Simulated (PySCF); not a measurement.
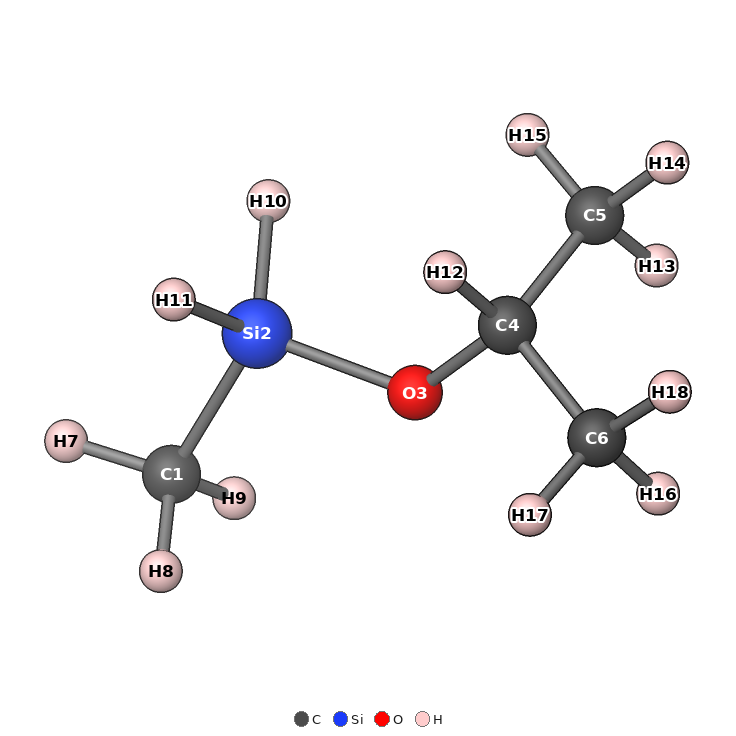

The computed structure is the end point of a PBE0-D3(BJ)/def2-SVP optimisation. No frequency run is at hand to confirm it as a minimum. Properties computed with B3LYP/pcJ-1 indirect spin-spin coupling, non-relativistic, gas phase (PySCF 2.14.0). Isotopes: 13C, 1H, 17O, 29Si.

Give the spin–spin coupling constants of these pairs, with the number of bonds between them: C1/Si2, Si2/H10, Si2/H11, Si2/O3, Si2/H9, Si2/H8.

```
    pair  bonds apart  J (Hz)
 C1, Si2            1   −64.0
Si2, H10            1  −215.3
Si2, H11            1  −214.6
 Si2, O3            1   −33.9
 Si2, H9            2     9.3
 Si2, H8            2     9.2
```

Cost: the B3LYP/pcJ-1 indirect spin-spin coupling run behind this (18 atoms in its input) needed 2.5 min (wall time) on one thread (processor not recorded).
